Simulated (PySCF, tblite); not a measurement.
**C₃H₅BF₂S₂: geometry, infrared bands and NMR shifts**

What infrared bands and NMR shifts should C₃H₅BF₂S₂ (`FC(F)[C@H]1CSBS1`) show?

Computed with tblite 0.8.0 and PySCF 2.14.0, with density-fitted response routines of our own, on a single molecule in the gas phase. Atoms count from 0, in the outputs and in this text.

## 1. The starting structure

13 atoms, charge 0, multiplicity 1; geometry from: force field or distance geometry start.

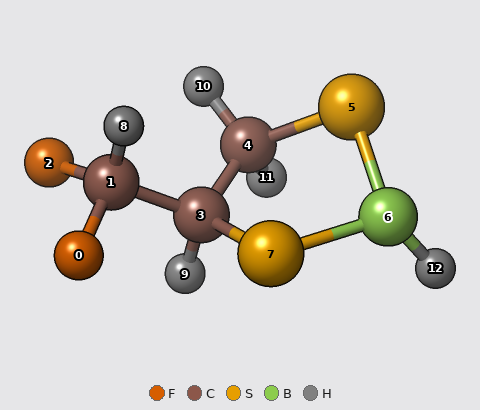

As it starts; fluorine orange, carbon brown, sulfur amber, boron green, hydrogen grey, atoms numbered.

## 2. Geometry optimisation with GFN2-xTB

Job settings and geometry (Å):

```
{"job": {"kind": "relax", "xc": "GFN2-xTB", "basis": "xTB"}, "charge": 0, "multiplicity": 1}
F     -1.858700    -1.513700    -1.162200
C     -1.621200    -0.622100    -0.118300
F     -2.614900     0.310900    -0.107700
C     -0.264300     0.000300    -0.423500
C      0.185800     0.969400     0.604300
S      1.608300     0.386400     1.496300
B      2.467900    -0.615600     0.118800
S      0.903100    -1.329800    -0.645600
H     -1.555100    -1.230300     0.801600
H     -0.375800     0.551400    -1.383900
H     -0.626300     1.280000     1.296300
H      0.487400     1.897400     0.072400
H      3.259300    -0.083900    -0.566300
```

Launch:

```
$ OMP_NUM_THREADS=1 python probes_run.py task.json out
```

The driver reads the jobs from task.json and runs them one after another.

Log:

```text
step      E/eV     max force
  0    -711.37803    3.345
  1    -711.75395    2.653
  2    -712.14373    1.302
  3    -712.29412    1.120
  4    -712.42772    1.016
  5    -712.50085    0.773
  6    -712.55785    0.705
  7    -712.61918    0.886
  8    -712.70177    0.839
  9    -712.78033    0.848
 10    -712.85835    0.824
 11    -712.93899    0.922
 12    -712.99135    0.641
 13    -713.02070    0.409
 14    -713.04242    0.503
 15    -713.06003    0.549
 16    -713.07908    0.468
 17    -713.10536    0.380
 18    -713.12105    0.355
 19    -713.14102    0.329
 20    -713.15829    0.310
 21    -713.17481    0.265
 22    -713.18781    0.245
 23    -713.19676    0.241
 24    -713.20247    0.182
 25    -713.20777    0.147
 26    -713.21307    0.184
 27    -713.21730    0.170
 28    -713.21959    0.117
 29    -713.22076    0.087
 30    -713.22142    0.061
 31    -713.22186    0.055
 32    -713.22220    0.055
 33    -713.22263    0.048
 34    -713.22304    0.048
 35    -713.22350    0.058
 36    -713.22404    0.065
 37    -713.22479    0.078
 38    -713.22577    0.086
 39    -713.22692    0.087
 40    -713.22807    0.080
 41    -713.22906    0.084
 42    -713.22990    0.083
 43    -713.23072    0.094
 44    -713.23147    0.074
 45    -713.23206    0.062
 46    -713.23257    0.065
 47    -713.23321    0.096
 48    -713.23413    0.111
 49    -713.23527    0.094
 50    -713.23647    0.098
 51    -713.23782    0.112
 52    -713.23946    0.149
 53    -713.24133    0.163
 54    -713.24322    0.109
 55    -713.24483    0.077
 56    -713.24127    0.427
 57    -713.24649    0.094
 58    -713.24722    0.082
 59    -713.24675    0.340
 60    -713.24989    0.077
 61    -713.25076    0.082
 62    -713.25099    0.231
 63    -713.25302    0.093
 64    -713.25396    0.089
 65    -713.25718    0.163
 66    -713.25929    0.109
 67    -713.26060    0.136
 68    -713.26353    0.145
 69    -713.26532    0.137
 70    -713.26690    0.113
 71    -713.26938    0.121
 72    -713.27060    0.119
 73    -713.27258    0.157
 74    -713.27551    0.207
 75    -713.28074    0.172
 76    -713.28497    0.230
 77    -713.28910    0.149
 78    -713.29392    0.101
 79    -713.29557    0.085
 80    -713.29650    0.239
 81    -713.29807    0.106
 82    -713.29897    0.075
 83    -713.30013    0.070
 84    -713.30061    0.069
 85    -713.30129    0.049
 86    -713.30153    0.026
 87    -713.30161    0.016
 88    -713.30165    0.014
 89    -713.30167    0.011
 90    -713.30168    0.007
```

Along the way: (not every step is listed)

```csv
step,energy from step 0 (eV),largest force (eV/Å)
0,0.0000,3.3449
1,-0.3759,2.6531
2,-0.7657,1.3023
3,-0.9161,1.1195
4,-1.0497,1.0155
5,-1.1228,0.7729
6,-1.1798,0.7049
7,-1.2412,0.8863
8,-1.3237,0.8389
15,-1.6820,0.5495
22,-1.8098,0.2453
29,-1.8427,0.0868
36,-1.8460,0.0654
43,-1.8527,0.0937
50,-1.8584,0.0982
57,-1.8685,0.0945
64,-1.8759,0.0892
71,-1.8913,0.1206
78,-1.9159,0.1013
85,-1.9233,0.0489
86,-1.9235,0.0260
87,-1.9236,0.0163
88,-1.9236,0.0144
89,-1.9236,0.0110
90,-1.9237,0.0066
```

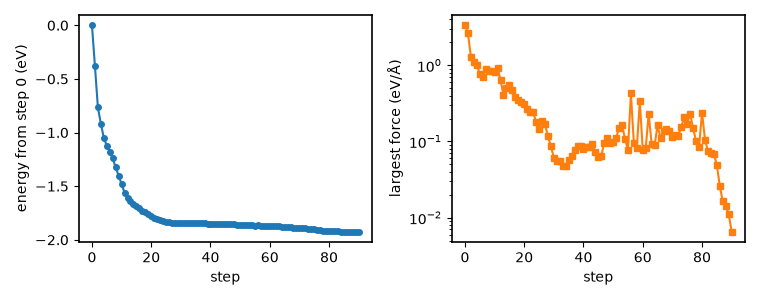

Energy and largest force along the relaxation.

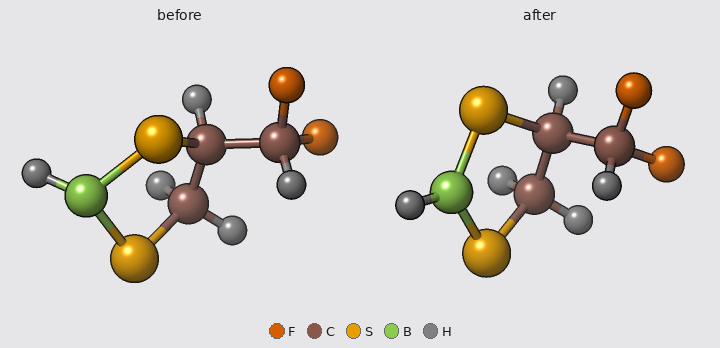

The geometry before (left) and after (right).

Distances of close pairs at the start and the end, largest changes first:

```csv
bond,before (Å),after (Å),change (Å)
S5–B6,1.908,1.770,-0.138
B6–S7,1.882,1.778,-0.104
C4–S5,1.777,1.841,+0.064
C3–S7,1.784,1.845,+0.061
F0–C1,1.393,1.348,-0.045
C3–C4,1.483,1.516,+0.033
C4–H10,1.111,1.089,-0.022
C4–H11,1.111,1.090,-0.021
```

The next job starts from the end point, and lists it.

## 3. Harmonic vibrations with GFN2-xTB

Job settings and geometry (Å):

```
{"job": {"kind": "ir", "xc": "GFN2-xTB", "basis": "xTB"}, "charge": 0, "multiplicity": 1}
F     -1.827918    -1.576516    -1.026269
C     -1.337486    -0.770539    -0.063779
F     -2.407243    -0.129021     0.470622
C     -0.352539     0.245703    -0.641621
C      0.115343     1.221104     0.420355
S      1.462095     0.473149     1.428233
B      2.079838    -0.583719     0.149236
S      1.091433    -0.677072    -1.325654
H     -0.894294    -1.401465     0.722952
H     -0.835923     0.761913    -1.474552
H     -0.693956     1.497034     1.095330
H      0.528465     2.121495    -0.035004
H      3.067797    -1.181581     0.262421
```

Log:

```text
mode    cm-1     km/mol
  1      59.3      1.39
  2      78.9      1.99
  3     152.0      1.02
  4     229.8      8.97
  5     275.8      2.64
  6     362.0      3.43
  7     382.8     30.49
  8     415.9      0.94
  9     497.3      6.05
 10     569.8      4.91
 11     666.7     52.64
 12     682.6      6.67
 13     732.1      5.84
 14     760.8      3.68
 15     788.0     23.43
 16     858.7     19.32
 17     972.1    109.24
 18     989.5     12.09
 19    1031.9    143.86
 20    1049.8     24.06
 21    1087.6    121.59
 22    1132.0      5.12
 23    1156.7      1.34
 24    1206.2      6.41
 25    1238.7      1.69
 26    1263.2     14.52
 27    1308.9     18.00
 28    1440.1      4.42
 29    2746.6     43.37
 30    2891.0     28.60
 31    2972.3      1.43
 32    2990.4      3.75
 33    3009.2      0.44
```

Which atoms move in the most intense modes:

```csv
cm⁻¹,km/mol,atoms
383,30.5,"C3 27 %, F0 22 %, C1 20 %"
667,52.6,"H12 75 %, B6 23 %"
972,109.2,"H12 52 %, B6 41 %"
1032,143.9,"C1 54 %, F2 22 %"
1050,24.1,"H9 26 %, C3 20 %, H10 19 %, C4 17 %"
1088,121.6,"C1 45 %, F0 20 %"
2747,43.4,H12 92 %
2891,28.6,H8 93 %
```

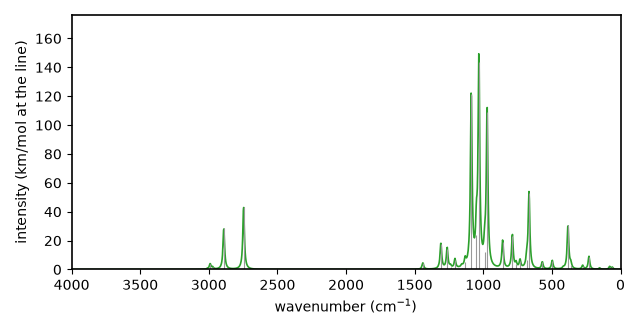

The infrared spectrum from these modes, unscaled. Lines are broadened to a width of 14 cm⁻¹ (Lorentzian).

## 4. Nuclear shieldings: PBE0/pcSseg-1

Same as in step 3 but for these lines:

```diff
@@ -1,2 +1,2 @@
-{"job": {"kind": "ir", "xc": "GFN2-xTB", "basis": "xTB"}, "charge": 0, "multiplicity": 1}
+{"job": {"kind": "nmr", "xc": "PBE0", "basis": "pcSseg-1"}, "charge": 0, "multiplicity": 1}
 F     -1.827918    -1.576516    -1.026269
```

Method: GIAO PBE0/pcSseg-1 NMR shielding, non-relativistic, gas phase.

Log:

```text
coarse grid: 12864 points
cycle   1  E = -1137.4617189538  dE =  1.161e+00  |g| = 6.602e-01  |ddm| = 3.394e+00
cycle   2  E = -1137.3895167840  dE =  7.220e-02  |g| = 9.698e-01  |ddm| = 1.036e+00
cycle   3  E = -1137.5368506938  dE = -1.473e-01  |g| = 5.703e-02  |ddm| = 6.195e-01
cycle   4  E = -1137.5373304204  dE = -4.797e-04  |g| = 3.355e-02  |ddm| = 7.714e-02
cycle   5  E = -1137.5375893997  dE = -2.590e-04  |g| = 8.132e-03  |ddm| = 3.811e-02
cycle   6  E = -1137.5376061983  dE = -1.680e-05  |g| = 2.316e-03  |ddm| = 1.327e-02
cycle   7  E = -1137.5376074316  dE = -1.233e-06  |g| = 5.191e-04  |ddm| = 3.095e-03
final grid: 118392 points
cycle   8  E = -1137.6022537342  dE = -4.400e-05  |g| = 9.656e-03  |ddm| = 3.109e-02
cycle   9  E = -1137.6022326003  dE =  2.113e-05  |g| = 1.365e-02  |ddm| = 2.091e-02
cycle  10  E = -1137.6022757712  dE = -4.317e-05  |g| = 1.020e-03  |ddm| = 1.292e-02
cycle  11  E = -1137.6022759669  dE = -1.957e-07  |g| = 3.086e-04  |ddm| = 1.307e-03
cycle  12  E = -1137.6022759881  dE = -2.117e-08  |g| = 9.307e-05  |ddm| = 3.623e-04
cycle  13  E = -1137.6022759904  dE = -2.365e-09  |g| = 2.519e-05  |ddm| = 1.208e-04
cycle  14  E = -1137.6022759906  dE = -1.701e-10  |g| = 4.628e-06  |ddm| = 3.739e-05
converged SCF energy = -1137.6022759906

GIAO shielding tensors (ppm)
atom      isotropic    diamagn.    paramagn.     s11        s22        s33       span
  0 F      318.173     470.608    -152.435    217.932    343.604    392.983    175.051
  1 C       65.621     242.587    -176.966     46.190     70.393     80.280     34.090
  2 F      305.416     472.479    -167.063    220.784    329.506    365.958    145.173
  3 C      126.072     252.638    -126.566     90.078    136.520    151.616     61.538
  4 C      143.698     250.583    -106.885    101.763    162.244    167.087     65.324
  5 S      412.118    1056.758    -644.639    269.059    377.460    589.836    320.777
  6 B       41.514     197.608    -156.095     -6.740     16.920    114.361    121.100
  7 S      382.705    1057.195    -674.491    282.021    343.463    522.629    240.608
  8 H       26.070      28.707      -2.637     23.605     26.995     27.610      4.005
  9 H       27.847      30.971      -3.123     24.506     25.803     33.234      8.728
 10 H       28.041      30.381      -2.340     22.276     27.347     34.499     12.223
 11 H       28.382      30.141      -1.759     22.080     27.060     36.006     13.926
 12 H       25.059      28.217      -3.158     24.755     25.047     25.375      0.620
```

It took 29 s on 1 thread of Arm Neoverse V1, shared host; peak memory 0.79 GiB.

Shifts follow as δ = σ(reference) − σ, with reference shieldings (ppm) from runs at the same level and on the same kind of geometry: ¹H TMS 31.72, ¹³C TMS 186.9, ¹⁹F CFCl3 170.9, ¹¹B BF3·OEt2 100.1, ³³S CS2 504. The references are single molecules in the gas phase, so shifts against H2O, NH3, PH3, H3PO4 or CFCl3 are not on the usual liquid scales and can be off by tens of ppm.

```csv
atoms,environment,σ (ppm),δ (ppm),δ scaled to CDCl3
C1,sp3 CH bonded to 2 F,65.6,121.3,116.5
C3,sp3 CH bonded to S,126.1,60.9,53.1
C4,sp3 CH2 bonded to S,143.7,43.2,35.9
H12,"hydrogen on a boron bonded to 2 S, in a 5-membered ring",25.06,6.66,–
H8,hydrogen on an sp3 CH bonded to 2 F,26.07,5.65,5.43
H9,hydrogen on an sp3 CH bonded to S,27.85,3.87,3.75
H10,hydrogen on an sp3 CH2 bonded to S,28.04,3.68,3.57
H11,hydrogen on an sp3 CH2 bonded to S,28.38,3.33,3.25
F2,fluorine of a CF2 group,305.4,-134.5,–
F0,fluorine of a CF2 group,318.2,-147.2,–
S7,"sulfur bonded to C, B, in a 5-membered ring",383,121,–
S5,"sulfur bonded to C, B, in a 5-membered ring",412,92,–
B6,"boron bonded to 2 S, H, in a 5-membered ring",41.5,58.6,–
```

The scaled column applies a straight-line fit of computed shieldings to shifts measured in CDCl3, with any fitted terms for Cl, Br or S neighbours, and one for carbons that bear F (root-mean-square error 0.16 ppm for H, 1.9 ppm for C).

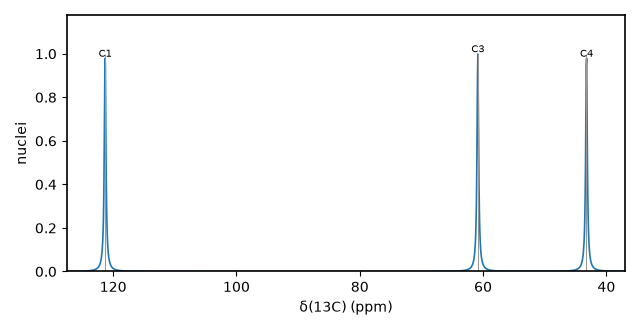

¹³C lines at the computed shifts, without couplings. Lines are broadened to a width of 0.31 ppm (Lorentzian).

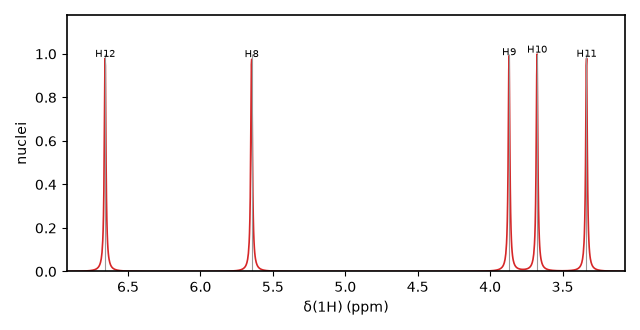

¹H lines at the computed shifts, without couplings. Lines are broadened to a width of 0.01 ppm (Lorentzian).

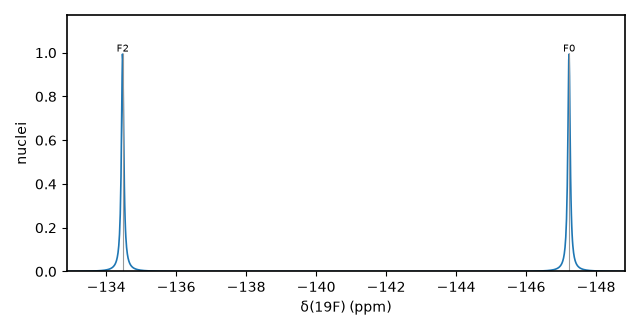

¹⁹F lines at the computed shifts, without couplings. Lines are broadened to a width of 0.08 ppm (Lorentzian).

The run also stored atomic charges by several schemes (e):

```csv
atoms,Mulliken,IAO,Hirshfeld,ESP fit
F0,-0.29,-0.29,-0.10,-0.20
C1,0.60,0.44,0.14,0.37
F2,-0.30,-0.31,-0.10,-0.22
C3,-0.46,-0.22,-0.04,-0.21
C4,-0.25,-0.34,-0.07,-0.22
S5,-0.09,0.12,0.00,-0.16
B6,0.09,-0.25,0.03,0.11
S7,-0.04,0.12,0.00,-0.14
```

Mulliken charges:

F0 -0.29; C1 0.60; F2 -0.30; C3 -0.46; C4 -0.25; S5 -0.09; B6 0.09; S7 -0.04; H8 0.10; H9 0.18; H10 0.18; H11 0.18; H12 0.10

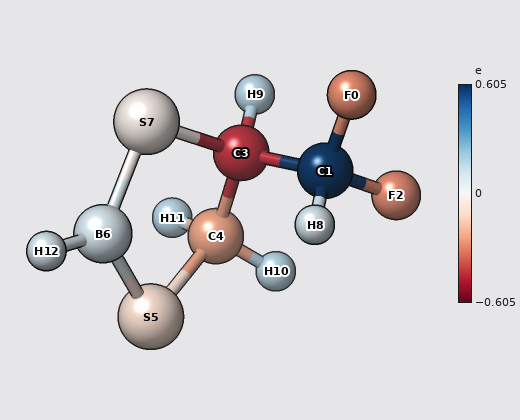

Mulliken charges, as colours on the atoms.

Mayer bond orders: F0–C1 0.97, C1–F2 0.94, C1–C3 0.92, C3–C4 0.99, C4–S5 0.98, S5–B6 1.21, B6–S7 1.18, S7–C3 1.01.

Ring of atoms C3, C4, S5, B6, S7: NICS(0) -6.8, NICS(1) -4.8, NICS(1)zz -3.9 ppm (means of both faces).

The fields below are evaluated on a grid from the run's orbitals.

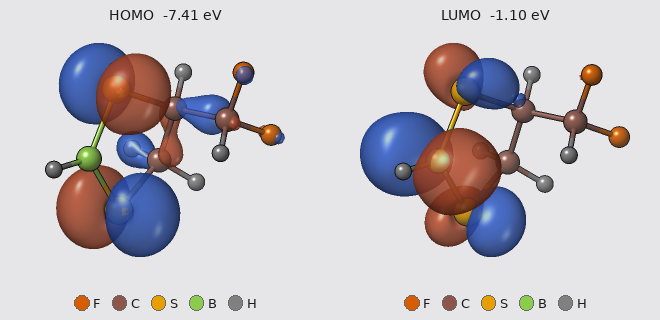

Frontier orbitals at PBE0/pcSseg-1; each surface holds 70 % of the orbital's density, blue and red mark the sign.

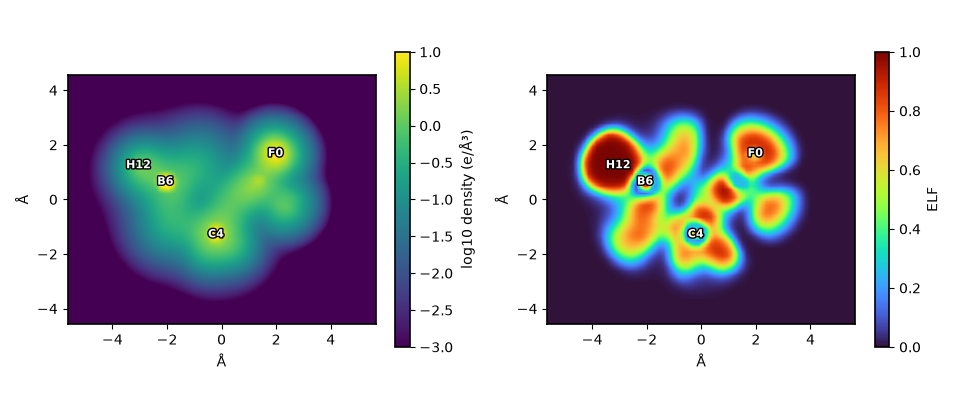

Density (left) and ELF (right) in a plane through or near 4 of the atoms.

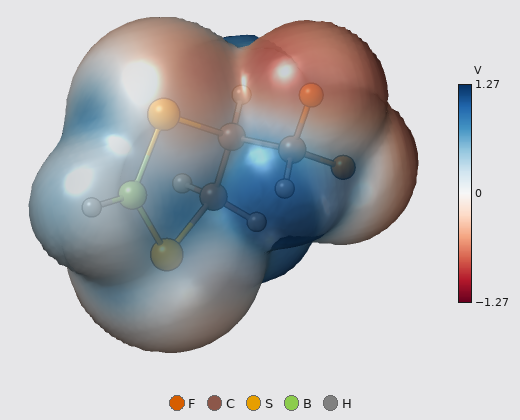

Electrostatic potential on the surface of density 0.002 e/bohr³; red is low, blue high. It runs from -0.71 V near F0 to 1.27 V near H9.

## 5. Outcome

| quantity | value |
| --- | --- |
| strongest single infrared mode (GFN2-xTB) | 1032 cm⁻¹, 144 km/mol |
| zero-point energy (GFN2-xTB) | 51.5 kcal/mol |
| ¹³C shifts against TMS (PBE0/pcSseg-1) | 121.3, 60.9, 43.2 ppm |
| ¹H shifts against TMS (PBE0/pcSseg-1) | 6.66, 5.65, 3.87, 3.68, 3.33 ppm |
| ¹⁹F shifts against CFCl3 (PBE0/pcSseg-1) | -134.5, -147.2 ppm |
| ³³S shifts against CS2 (PBE0/pcSseg-1) | 121, 92 ppm |
| ¹¹B shifts against BF3·OEt2 (PBE0/pcSseg-1) | 58.6 ppm |
| surface potential, least and greatest | -0.71 V and 1.27 V |

**Reading.** The optimisation took 90 steps and gained 1.924 eV; among the close pairs (by a distance rule), S5–B6 changed most, from 1.908 to 1.770 Å. No mode is imaginary among the 33: a minimum at this level. The strongest single mode, at 1032 cm⁻¹, moves mainly C1. GFN2-xTB is a fitted tight-binding method: band positions and strengths are rough. Its intensities can rank the bands wrongly. At PBE0/pcSseg-1: Shielding is most anisotropic at S5 (span 321 ppm, paramagnetic term -645 ppm). By nearest atom (PBE0/pcSseg-1), the HOMO sits on S5, S7 about 41 % each and the LUMO on B6 47 %; H12 15 %.
